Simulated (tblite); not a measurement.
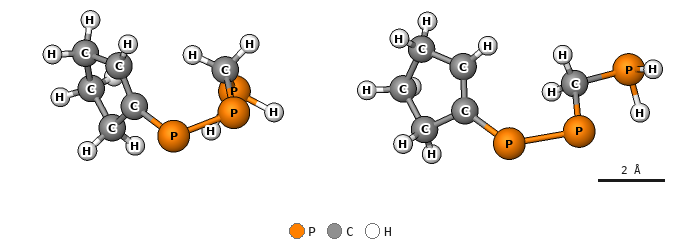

Two geometries of C6H11P3, drawn at one scale. One is the start of a relaxation, the other its converged end. The picture is a ball-and-stick view, seen face on.

Theory: tblite 0.8.0, GFN2-xTB geometry optimisation, gas phase. 

### Which one is relaxed?

The left one is the relaxed one. The energy falls by 15.7 kcal/mol in 167 geometry steps. The atom that moves furthest after the best rigid fit is an H atom (2.76 Å). Largest moves by element: H 2.76 Å, P 1.86 Å, C 0.92 Å. Near-neighbour distances that change, for instance: P–P 2.180 → 2.040 Å, C–P 1.899 → 1.869 Å, C–C 1.492 → 1.510 Å, C–P 1.797 → 1.815 Å. Bond angles that change, for instance: P–P–C 125.9° → 105.5°, C–P–P 98.9° → 107.9°, H–P–H 95.6° → 91.3°. Groups turn about C–P by about 70°, C–P by about 30°.
